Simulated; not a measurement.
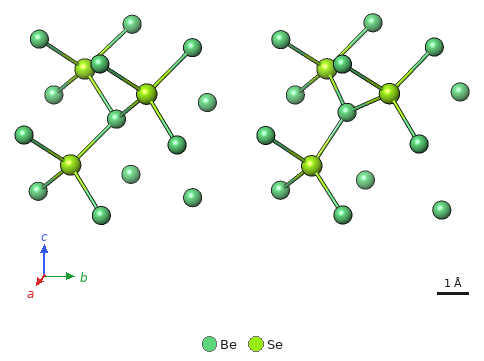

Two geometries of a defect cell of composition Be₃₂Se₃₁ (cell charge +2), drawn at one scale. One is the start of a relaxation, the other its converged end. The picture is a ball-and-stick view of the atoms within 4.2 Å of the atom that moves most (axes of the cell of the calculation (origin shifted)), seen slightly off an axis.

Theory: DFT, PBEsol, PAW, plane waves. Settings: plane-wave cutoff 420 eV; k-point mesh 1 × 1 × 1; mesh shifted by (0.25, 0.25, 0.25); no spin polarisation; atoms relaxed in a fixed cell; force threshold 0.03 eV/Å; at most 80 steps.

**Which one is relaxed?**

The right one is the relaxed one. The largest moves, 0.54 Å, are those of Be atoms. Largest moves by element: Be 0.54 Å, Se 0.06 Å. The lattice vectors keep their values. Some distances before and after: Be–Se 2.233 → 2.133 Å, Be–Se 2.282 → 2.231 Å, Be–Se 2.266 → 2.246 Å, Be–Se 2.241 → 2.223 Å. Bond angles that change, for instance: Be–Se–Be 110.0° → 95.1°, Be–Se–Be 109.4° → 94.9°, Se–Be–Se 108.1° → 119.0°. After 4 geometry steps the energy has fallen by 2.215 eV per cell of the calculation. Largest force component: 1.2 eV/Å at the start, 0.029 eV/Å at the end. Cost: 3.5 s on 1 × NVIDIA GB200 with 8 threads of Arm Neoverse-V2, peak memory 1.9 GiB.

Limits of the set-up: the cell is charged, on a uniform background, and energies carry no finite-size correction.
